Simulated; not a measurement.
# Molecular dynamics, with input and output: SnH2Cl2 (part 1 of 5)

The run: molecular dynamics of SnH2Cl2. Method and program: RKS PBE0/def2-SVP.

It belongs to a series of runs on one base structure; here: dynamics from the highest image of the converged band. Figures and captions count atoms from 1; the log counts them from 0 in places.

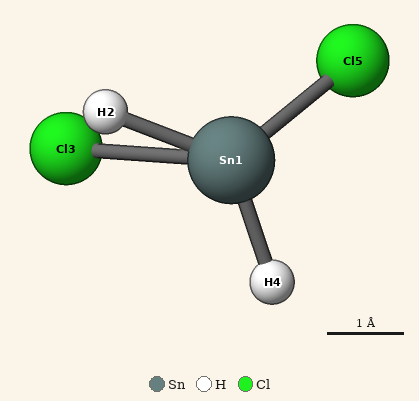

The input geometry (ball-and-stick view, seen at a tilt; atoms are numbered from 1 in the order of the input). Sticks mark near contacts. Bond lengths as drawn: Cl–Sn 2.36 to 2.63 Å and H–Sn 1.72 to 1.78 Å.

Input file
```yaml
crystal:
  periodic: [false, false, false]
  atoms:
    - { symbol: Sn, position_ang: [-0.300519, 0.079549, 0.404785] }
    - { symbol: H, position_ang: [0.969585, -0.07801, 1.648339] }
    - { symbol: Cl, position_ang: [2.329462, -0.027062, 0.514611] }
    - { symbol: H, position_ang: [-0.568406, 1.335218, -0.746173] }
    - { symbol: Cl, position_ang: [-0.953222, -1.856493, -0.776263] }
basis:
  gaussian: { orbitals: def2-SVP }
hamiltonian:
  xc: pbe0
md:
  timestep: 0.5
  n_steps: 200
  ensemble: nve
  temperature: 100.0
  initial_velocities: maxwell_boltzmann
  seed: 2959
```

Machine: 1 thread of Arm Neoverse V1, 24 GiB of memory available, shared host.

Launched with:
```bash
dft run input.yaml --threads 1 --pin off --max-ram 2048MiB --backend cpu --events-out ev --progress --plain --runs-dir out
```

Log
```
Engine: dft, aarch64-unknown-linux-gnu
Functional definition: PBE0
  parameter a = 0.25
  parameter kappa = 0.804
  parameter beta = 0.06672455060314922
  exchange = (1 - a)*pbe_x(kappa = kappa, mu = beta*pi^2/3) + a*exact_x
  correlation = pbe_c(beta = beta)
821 factors; integrals over basis functions are off by at most 2.6e-4 eV
mean field evaluation 1: about -30892.3211 eV, gradient 1.8e1 eV
mean field evaluation 2: about -30890.3076 eV, gradient 3.1e1 eV
mean field evaluation 4: about -30893.3607 eV, gradient 1.4e0 eV
mean field evaluation 8: about -30893.3694 eV, gradient 1.1e-2 eV
mean field -30893.36939176 eV, -1135.3103848692 hartree, gradient 7.1e-6 eV, S^2 0.000000; 0 other end points of the search recorded, 0 dependent functions left out
the calculation of the forces begins
reference -30893.36941716 eV, -1135.3103858028 hartree; 29, 29 occupied and 43, 43 virtual orbitals, 821 factors
md step     0: t =     0.00 fs  T =   100.0 K  F+E_penalty+E_count = -30893.36939176 eV  E_kin = 0.038778 eV  conserved = -30893.33061376 eV  (24 SCF iters)
these checks for a lower state are left out or cut short: starts, cluster_reference, orbital_swaps, neighbouring_geometries, increment
821 factors; integrals over basis functions are off by at most 2.6e-4 eV
mean field evaluation 16: about -30893.3672 eV, gradient 3.4e-1 eV
mean field -30893.36935960 eV, -1135.3103836874 hartree, gradient 1.0e-5 eV, S^2 0.000000; 0 other end points of the search recorded, 0 dependent functions left out
the calculation of the forces begins
reference -30893.36938500 eV, -1135.3103846209 hartree; 29, 29 occupied and 43, 43 virtual orbitals, 821 factors
md step     1: t =     0.50 fs  T =    99.9 K  F+E_penalty+E_count = -30893.36935960 eV  E_kin = 0.038748 eV  conserved = -30893.33061209 eV  (23 SCF iters)
[... from here on the SCF iterations and repeated set-up lines of each step are left out, up to the last step ...]
md step     2: t =     1.00 fs  T =    99.8 K  F+E_penalty+E_count = -30893.36928906 eV  E_kin = 0.038682 eV  conserved = -30893.33060724 eV  (23 SCF iters)
md step     3: t =     1.50 fs  T =    99.7 K  F+E_penalty+E_count = -30893.36925780 eV  E_kin = 0.038658 eV  conserved = -30893.33059960 eV  (23 SCF iters)
md step     4: t =     2.00 fs  T =   100.1 K  F+E_penalty+E_count = -30893.36938824 eV  E_kin = 0.038799 eV  conserved = -30893.33058973 eV  (23 SCF iters)
md step     5: t =     2.50 fs  T =   101.2 K  F+E_penalty+E_count = -30893.36983911 eV  E_kin = 0.039261 eV  conserved = -30893.33057824 eV  (23 SCF iters)
md step     6: t =     3.00 fs  T =   103.7 K  F+E_penalty+E_count = -30893.37079547 eV  E_kin = 0.040230 eV  conserved = -30893.33056568 eV  (23 SCF iters)
md step     7: t =     3.50 fs  T =   108.1 K  F+E_penalty+E_count = -30893.37245891 eV  E_kin = 0.041906 eV  conserved = -30893.33055284 eV  (23 SCF iters)
md step     8: t =     4.00 fs  T =   114.7 K  F+E_penalty+E_count = -30893.37503742 eV  E_kin = 0.044497 eV  conserved = -30893.33054015 eV  (23 SCF iters)
md step     9: t =     4.50 fs  T =   124.3 K  F+E_penalty+E_count = -30893.37873745 eV  E_kin = 0.048209 eV  conserved = -30893.33052803 eV  (23 SCF iters)
md step    10: t =     5.00 fs  T =   137.3 K  F+E_penalty+E_count = -30893.38375738 eV  E_kin = 0.053241 eV  conserved = -30893.33051676 eV  (23 SCF iters)
md step    11: t =     5.50 fs  T =   154.2 K  F+E_penalty+E_count = -30893.39028350 eV  E_kin = 0.059777 eV  conserved = -30893.33050645 eV  (23 SCF iters)
md step    12: t =     6.00 fs  T =   175.3 K  F+E_penalty+E_count = -30893.39848838 eV  E_kin = 0.067991 eV  conserved = -30893.33049707 eV  (23 SCF iters)
md step    13: t =     6.50 fs  T =   201.3 K  F+E_penalty+E_count = -30893.40853206 eV  E_kin = 0.078044 eV  conserved = -30893.33048842 eV  (29 SCF iters)
md step    14: t =     7.00 fs  T =   232.3 K  F+E_penalty+E_count = -30893.42056603 eV  E_kin = 0.090086 eV  conserved = -30893.33048016 eV  (29 SCF iters)
md step    15: t =     7.50 fs  T =   268.9 K  F+E_penalty+E_count = -30893.43473983 eV  E_kin = 0.104268 eV  conserved = -30893.33047172 eV  (28 SCF iters)
md step    16: t =     8.00 fs  T =   311.4 K  F+E_penalty+E_count = -30893.45121046 eV  E_kin = 0.120748 eV  conserved = -30893.33046244 eV  (28 SCF iters)
md step    17: t =     8.50 fs  T =   360.3 K  F+E_penalty+E_count = -30893.47015405 eV  E_kin = 0.139703 eV  conserved = -30893.33045152 eV  (28 SCF iters)
md step    18: t =     9.00 fs  T =   416.1 K  F+E_penalty+E_count = -30893.49177919 eV  E_kin = 0.161341 eV  conserved = -30893.33043812 eV  (28 SCF iters)
md step    19: t =     9.50 fs  T =   479.4 K  F+E_penalty+E_count = -30893.51634072 eV  E_kin = 0.185919 eV  conserved = -30893.33042157 eV  (25 SCF iters)
md step    20: t =    10.00 fs  T =   551.2 K  F+E_penalty+E_count = -30893.54415140 eV  E_kin = 0.213750 eV  conserved = -30893.33040144 eV  (27 SCF iters)
md step    21: t =    10.50 fs  T =   632.3 K  F+E_penalty+E_count = -30893.57558856 eV  E_kin = 0.245211 eV  conserved = -30893.33037767 eV  (27 SCF iters)
md step    22: t =    11.00 fs  T =   724.0 K  F+E_penalty+E_count = -30893.61109256 eV  E_kin = 0.280741 eV  conserved = -30893.33035160 eV  (27 SCF iters)
md step    23: t =    11.50 fs  T =   827.3 K  F+E_penalty+E_count = -30893.65114988 eV  E_kin = 0.320825 eV  conserved = -30893.33032528 eV  (27 SCF iters)
md step    24: t =    12.00 fs  T =   943.7 K  F+E_penalty+E_count = -30893.69625937 eV  E_kin = 0.365957 eV  conserved = -30893.33030264 eV  (27 SCF iters)
md step    25: t =    12.50 fs  T =  1074.3 K  F+E_penalty+E_count = -30893.74687383 eV  E_kin = 0.416584 eV  conserved = -30893.33028944 eV  (27 SCF iters)
md step    26: t =    13.00 fs  T =  1219.8 K  F+E_penalty+E_count = -30893.80331603 eV  E_kin = 0.473023 eV  conserved = -30893.33029296 eV  (27 SCF iters)
md step    27: t =    13.50 fs  T =  1380.6 K  F+E_penalty+E_count = -30893.86567536 eV  E_kin = 0.535355 eV  conserved = -30893.33032053 eV  (27 SCF iters)
md step    28: t =    14.00 fs  T =  1555.8 K  F+E_penalty+E_count = -30893.93370503 eV  E_kin = 0.603327 eV  conserved = -30893.33037756 eV  (27 SCF iters)
md step    29: t =    14.50 fs  T =  1744.0 K  F+E_penalty+E_count = -30894.00674603 eV  E_kin = 0.676280 eV  conserved = -30893.33046649 eV  (27 SCF iters)
md step    30: t =    15.00 fs  T =  1942.1 K  F+E_penalty+E_count = -30894.08369382 eV  E_kin = 0.753107 eV  conserved = -30893.33058710 eV  (27 SCF iters)
md step    31: t =    15.50 fs  T =  2146.3 K  F+E_penalty+E_count = -30894.16301000 eV  E_kin = 0.832275 eV  conserved = -30893.33073542 eV  (26 SCF iters)
md step    32: t =    16.00 fs  T =  2351.6 K  F+E_penalty+E_count = -30894.24279173 eV  E_kin = 0.911891 eV  conserved = -30893.33090108 eV  (26 SCF iters)
md step    33: t =    16.50 fs  T =  2552.6 K  F+E_penalty+E_count = -30894.32092181 eV  E_kin = 0.989852 eV  conserved = -30893.33106932 eV  (26 SCF iters)
md step    34: t =    17.00 fs  T =  2743.9 K  F+E_penalty+E_count = -30894.39527012 eV  E_kin = 1.064042 eV  conserved = -30893.33122809 eV  (26 SCF iters)
md step    35: t =    17.50 fs  T =  2920.5 K  F+E_penalty+E_count = -30894.46387055 eV  E_kin = 1.132503 eV  conserved = -30893.33136778 eV  (26 SCF iters)
md step    36: t =    18.00 fs  T =  3078.0 K  F+E_penalty+E_count = -30894.52506682 eV  E_kin = 1.193590 eV  conserved = -30893.33147719 eV  (26 SCF iters)
md step    37: t =    18.50 fs  T =  3213.4 K  F+E_penalty+E_count = -30894.57764975 eV  E_kin = 1.246098 eV  conserved = -30893.33155146 eV  (26 SCF iters)
md step    38: t =    19.00 fs  T =  3324.9 K  F+E_penalty+E_count = -30894.62092029 eV  E_kin = 1.289329 eV  conserved = -30893.33159107 eV  (24 SCF iters)
md step    39: t =    19.50 fs  T =  3411.9 K  F+E_penalty+E_count = -30894.65468137 eV  E_kin = 1.323084 eV  conserved = -30893.33159774 eV  (27 SCF iters)
md step    40: t =    20.00 fs  T =  3475.2 K  F+E_penalty+E_count = -30894.67919871 eV  E_kin = 1.347622 eV  conserved = -30893.33157626 eV  (30 SCF iters)
md step    41: t =    20.50 fs  T =  3516.4 K  F+E_penalty+E_count = -30894.69512397 eV  E_kin = 1.363591 eV  conserved = -30893.33153265 eV  (30 SCF iters)
md step    42: t =    21.00 fs  T =  3537.9 K  F+E_penalty+E_count = -30894.70339617 eV  E_kin = 1.371922 eV  conserved = -30893.33147451 eV  (30 SCF iters)
md step    43: t =    21.50 fs  T =  3542.5 K  F+E_penalty+E_count = -30894.70513468 eV  E_kin = 1.373726 eV  conserved = -30893.33140845 eV  (30 SCF iters)
md step    44: t =    22.00 fs  T =  3533.5 K  F+E_penalty+E_count = -30894.70154191 eV  E_kin = 1.370203 eV  conserved = -30893.33133875 eV  (29 SCF iters)
md step    45: t =    22.50 fs  T =  3513.7 K  F+E_penalty+E_count = -30894.69382783 eV  E_kin = 1.362557 eV  conserved = -30893.33127108 eV  (29 SCF iters)
md step    46: t =    23.00 fs  T =  3486.3 K  F+E_penalty+E_count = -30894.68313729 eV  E_kin = 1.351927 eV  conserved = -30893.33120993 eV  (29 SCF iters)
md step    47: t =    23.50 fs  T =  3453.8 K  F+E_penalty+E_count = -30894.67048977 eV  E_kin = 1.339333 eV  conserved = -30893.33115710 eV  (29 SCF iters)
md step    48: t =    24.00 fs  T =  3418.5 K  F+E_penalty+E_count = -30894.65674929 eV  E_kin = 1.325637 eV  conserved = -30893.33111277 eV  (29 SCF iters)
md step    49: t =    24.50 fs  T =  3382.2 K  F+E_penalty+E_count = -30894.64261200 eV  E_kin = 1.311532 eV  conserved = -30893.33107969 eV  (29 SCF iters)
md step    50: t =    25.00 fs  T =  3346.0 K  F+E_penalty+E_count = -30894.62858239 eV  E_kin = 1.297524 eV  conserved = -30893.33105801 eV  (29 SCF iters)
md step    51: t =    25.50 fs  T =  3311.0 K  F+E_penalty+E_count = -30894.61497021 eV  E_kin = 1.283924 eV  conserved = -30893.33104650 eV  (29 SCF iters)
md step    52: t =    26.00 fs  T =  3277.3 K  F+E_penalty+E_count = -30894.60190361 eV  E_kin = 1.270859 eV  conserved = -30893.33104503 eV  (29 SCF iters)
md step    53: t =    26.50 fs  T =  3244.8 K  F+E_penalty+E_count = -30894.58933372 eV  E_kin = 1.258280 eV  conserved = -30893.33105406 eV  (30 SCF iters)
md step    54: t =    27.00 fs  T =  3213.1 K  F+E_penalty+E_count = -30894.57703919 eV  E_kin = 1.245968 eV  conserved = -30893.33107102 eV  (30 SCF iters)
md step    55: t =    27.50 fs  T =  3181.1 K  F+E_penalty+E_count = -30894.56465502 eV  E_kin = 1.233561 eV  conserved = -30893.33109417 eV  (25 SCF iters)
md step    56: t =    28.00 fs  T =  3147.6 K  F+E_penalty+E_count = -30894.55169823 eV  E_kin = 1.220575 eV  conserved = -30893.33112326 eV  (30 SCF iters)
md step    57: t =    28.50 fs  T =  3111.1 K  F+E_penalty+E_count = -30894.53758410 eV  E_kin = 1.206428 eV  conserved = -30893.33115574 eV  (30 SCF iters)
md step    58: t =    29.00 fs  T =  3070.0 K  F+E_penalty+E_count = -30894.52166354 eV  E_kin = 1.190475 eV  conserved = -30893.33118814 eV  (29 SCF iters)
md step    59: t =    29.50 fs  T =  3022.5 K  F+E_penalty+E_count = -30894.50327363 eV  E_kin = 1.172056 eV  conserved = -30893.33121749 eV  (29 SCF iters)
md step    60: t =    30.00 fs  T =  2967.0 K  F+E_penalty+E_count = -30894.48178496 eV  E_kin = 1.150544 eV  conserved = -30893.33124095 eV  (29 SCF iters)
md step    61: t =    30.50 fs  T =  2902.2 K  F+E_penalty+E_count = -30894.45665561 eV  E_kin = 1.125402 eV  conserved = -30893.33125340 eV  (29 SCF iters)
md step    62: t =    31.00 fs  T =  2827.0 K  F+E_penalty+E_count = -30894.42750498 eV  E_kin = 1.096255 eV  conserved = -30893.33124984 eV  (29 SCF iters)
md step    63: t =    31.50 fs  T =  2741.2 K  F+E_penalty+E_count = -30894.39419088 eV  E_kin = 1.062964 eV  conserved = -30893.33122641 eV  (29 SCF iters)
md step    64: t =    32.00 fs  T =  2645.1 K  F+E_penalty+E_count = -30894.35687957 eV  E_kin = 1.025700 eV  conserved = -30893.33117961 eV  (30 SCF iters)
md step    65: t =    32.50 fs  T =  2540.1 K  F+E_penalty+E_count = -30894.31610596 eV  E_kin = 0.984999 eV  conserved = -30893.33110707 eV  (30 SCF iters)
md step    66: t =    33.00 fs  T =  2428.7 K  F+E_penalty+E_count = -30894.27281153 eV  E_kin = 0.941802 eV  conserved = -30893.33100949 eV  (30 SCF iters)
md step    67: t =    33.50 fs  T =  2314.3 K  F+E_penalty+E_count = -30894.22833865 eV  E_kin = 0.897447 eV  conserved = -30893.33089133 eV  (30 SCF iters)
md step    68: t =    34.00 fs  T =  2201.3 K  F+E_penalty+E_count = -30894.18436559 eV  E_kin = 0.853604 eV  conserved = -30893.33076177 eV  (30 SCF iters)
md step    69: t =    34.50 fs  T =  2094.3 K  F+E_penalty+E_count = -30894.14277288 eV  E_kin = 0.812139 eV  conserved = -30893.33063360 eV  (30 SCF iters)
md step    70: t =    35.00 fs  T =  1998.4 K  F+E_penalty+E_count = -30894.10545211 eV  E_kin = 0.774931 eV  conserved = -30893.33052134 eV  (29 SCF iters)
md step    71: t =    35.50 fs  T =  1917.7 K  F+E_penalty+E_count = -30894.07408204 eV  E_kin = 0.743643 eV  conserved = -30893.33043937 eV  (29 SCF iters)
md step    72: t =    36.00 fs  T =  1855.5 K  F+E_penalty+E_count = -30894.04990551 eV  E_kin = 0.719507 eV  conserved = -30893.33039886 eV  (26 SCF iters)
md step    73: t =    36.50 fs  T =  1813.3 K  F+E_penalty+E_count = -30894.03355471 eV  E_kin = 0.703150 eV  conserved = -30893.33040449 eV  (29 SCF iters)
md step    74: t =    37.00 fs  T =  1791.0 K  F+E_penalty+E_count = -30894.02497034 eV  E_kin = 0.694517 eV  conserved = -30893.33045341 eV  (30 SCF iters)
md step    75: t =    37.50 fs  T =  1786.8 K  F+E_penalty+E_count = -30894.02343492 eV  E_kin = 0.692899 eV  conserved = -30893.33053592 eV  (30 SCF iters)
md step    76: t =    38.00 fs  T =  1797.6 K  F+E_penalty+E_count = -30894.02771215 eV  E_kin = 0.697074 eV  conserved = -30893.33063769 eV  (30 SCF iters)
md step    77: t =    38.50 fs  T =  1819.4 K  F+E_penalty+E_count = -30894.03625881 eV  E_kin = 0.705515 eV  conserved = -30893.33074333 eV  (30 SCF iters)
md step    78: t =    39.00 fs  T =  1848.0 K  F+E_penalty+E_count = -30894.04745889 eV  E_kin = 0.716620 eV  conserved = -30893.33083912 eV  (30 SCF iters)
md step    79: t =    39.50 fs  T =  1879.7 K  F+E_penalty+E_count = -30894.05983326 eV  E_kin = 0.728918 eV  conserved = -30893.33091565 eV  (30 SCF iters)
md step    80: t =    40.00 fs  T =  1911.4 K  F+E_penalty+E_count = -30894.07218887 eV  E_kin = 0.741221 eV  conserved = -30893.33096835 eV  (30 SCF iters)
md step    81: t =    40.50 fs  T =  1941.0 K  F+E_penalty+E_count = -30894.08369578 eV  E_kin = 0.752698 eV  conserved = -30893.33099732 eV  (30 SCF iters)
md step    82: t =    41.00 fs  T =  1967.3 K  F+E_penalty+E_count = -30894.09389589 eV  E_kin = 0.762891 eV  conserved = -30893.33100505 eV  (30 SCF iters)
md step    83: t =    41.50 fs  T =  1990.0 K  F+E_penalty+E_count = -30894.10266383 eV  E_kin = 0.771667 eV  conserved = -30893.33099657 eV  (30 SCF iters)
md step    84: t =    42.00 fs  T =  2009.3 K  F+E_penalty+E_count = -30894.11013453 eV  E_kin = 0.779157 eV  conserved = -30893.33097759 eV  (30 SCF iters)
md step    85: t =    42.50 fs  T =  2026.1 K  F+E_penalty+E_count = -30894.11661688 eV  E_kin = 0.785664 eV  conserved = -30893.33095338 eV  (30 SCF iters)
md step    86: t =    43.00 fs  T =  2041.3 K  F+E_penalty+E_count = -30894.12250854 eV  E_kin = 0.791580 eV  conserved = -30893.33092877 eV  (30 SCF iters)
md step    87: t =    43.50 fs  T =  2056.1 K  F+E_penalty+E_count = -30894.12822037 eV  E_kin = 0.797313 eV  conserved = -30893.33090734 eV  (29 SCF iters)
md step    88: t =    44.00 fs  T =  2071.3 K  F+E_penalty+E_count = -30894.13411778 eV  E_kin = 0.803226 eV  conserved = -30893.33089151 eV  (29 SCF iters)
md step    89: t =    44.50 fs  T =  2087.8 K  F+E_penalty+E_count = -30894.14047956 eV  E_kin = 0.809597 eV  conserved = -30893.33088271 eV  (29 SCF iters)
md step    90: t =    45.00 fs  T =  2105.8 K  F+E_penalty+E_count = -30894.14747289 eV  E_kin = 0.816591 eV  conserved = -30893.33088155 eV  (24 SCF iters)
md step    91: t =    45.50 fs  T =  2125.6 K  F+E_penalty+E_count = -30894.15514273 eV  E_kin = 0.824255 eV  conserved = -30893.33088744 eV  (29 SCF iters)
md step    92: t =    46.00 fs  T =  2146.9 K  F+E_penalty+E_count = -30894.16341622 eV  E_kin = 0.832517 eV  conserved = -30893.33089940 eV  (29 SCF iters)
md step    93: t =    46.50 fs  T =  2169.3 K  F+E_penalty+E_count = -30894.17211794 eV  E_kin = 0.841203 eV  conserved = -30893.33091524 eV  (29 SCF iters)
md step    94: t =    47.00 fs  T =  2192.1 K  F+E_penalty+E_count = -30894.18099930 eV  E_kin = 0.850066 eV  conserved = -30893.33093333 eV  (29 SCF iters)
md step    95: t =    47.50 fs  T =  2214.7 K  F+E_penalty+E_count = -30894.18977343 eV  E_kin = 0.858823 eV  conserved = -30893.33095036 eV  (29 SCF iters)
md step    96: t =    48.00 fs  T =  2236.3 K  F+E_penalty+E_count = -30894.19816177 eV  E_kin = 0.867199 eV  conserved = -30893.33096307 eV  (29 SCF iters)
md step    97: t =    48.50 fs  T =  2256.4 K  F+E_penalty+E_count = -30894.20594349 eV  E_kin = 0.874975 eV  conserved = -30893.33096831 eV  (29 SCF iters)
md step    98: t =    49.00 fs  T =  2274.6 K  F+E_penalty+E_count = -30894.21300498 eV  E_kin = 0.882042 eV  conserved = -30893.33096324 eV  (29 SCF iters)
md step    99: t =    49.50 fs  T =  2291.1 K  F+E_penalty+E_count = -30894.21938335 eV  E_kin = 0.888438 eV  conserved = -30893.33094561 eV  (29 SCF iters)
md step   100: t =    50.00 fs  T =  2306.4 K  F+E_penalty+E_count = -30894.22529748 eV  E_kin = 0.894382 eV  conserved = -30893.33091539 eV  (29 SCF iters)
md step   101: t =    50.50 fs  T =  2321.6 K  F+E_penalty+E_count = -30894.23115146 eV  E_kin = 0.900277 eV  conserved = -30893.33087489 eV  (29 SCF iters)
md step   102: t =    51.00 fs  T =  2338.1 K  F+E_penalty+E_count = -30894.23750516 eV  E_kin = 0.906678 eV  conserved = -30893.33082752 eV  (29 SCF iters)
md step   103: t =    51.50 fs  T =  2357.6 K  F+E_penalty+E_count = -30894.24502014 eV  E_kin = 0.914241 eV  conserved = -30893.33077925 eV  (28 SCF iters)
md step   104: t =    52.00 fs  T =  2381.8 K  F+E_penalty+E_count = -30894.25437231 eV  E_kin = 0.923634 eV  conserved = -30893.33073879 eV  (29 SCF iters)
md step   105: t =    52.50 fs  T =  2412.2 K  F+E_penalty+E_count = -30894.26612942 eV  E_kin = 0.935414 eV  conserved = -30893.33071526 eV  (29 SCF iters)
md step   106: t =    53.00 fs  T =  2449.6 K  F+E_penalty+E_count = -30894.28062878 eV  E_kin = 0.949915 eV  conserved = -30893.33071419 eV  (29 SCF iters)
md step   107: t =    53.50 fs  T =  2494.1 K  F+E_penalty+E_count = -30894.29789854 eV  E_kin = 0.967161 eV  conserved = -30893.33073763 eV  (25 SCF iters)
md step   108: t =    54.00 fs  T =  2544.8 K  F+E_penalty+E_count = -30894.31761880 eV  E_kin = 0.986832 eV  conserved = -30893.33078656 eV  (29 SCF iters)
md step   109: t =    54.50 fs  T =  2600.1 K  F+E_penalty+E_count = -30894.33911740 eV  E_kin = 1.008261 eV  conserved = -30893.33085638 eV  (29 SCF iters)
md step   110: t =    55.00 fs  T =  2657.4 K  F+E_penalty+E_count = -30894.36144278 eV  E_kin = 1.030506 eV  conserved = -30893.33093698 eV  (29 SCF iters)
md step   111: t =    55.50 fs  T =  2714.1 K  F+E_penalty+E_count = -30894.38350008 eV  E_kin = 1.052480 eV  conserved = -30893.33102041 eV  (28 SCF iters)
md step   112: t =    56.00 fs  T =  2767.2 K  F+E_penalty+E_count = -30894.40418086 eV  E_kin = 1.073083 eV  conserved = -30893.33109761 eV  (27 SCF iters)
md step   113: t =    56.50 fs  T =  2814.3 K  F+E_penalty+E_count = -30894.42249209 eV  E_kin = 1.091333 eV  conserved = -30893.33115919 eV  (26 SCF iters)
md step   114: t =    57.00 fs  T =  2853.4 K  F+E_penalty+E_count = -30894.43767969 eV  E_kin = 1.106480 eV  conserved = -30893.33119991 eV  (27 SCF iters)
```

The PBE0/def2-SVP dynamics run behind this (5 atoms in its input) took 10 min of wall time on one thread of Arm Neoverse V1. The machine was shared with other jobs. The program was a development build.
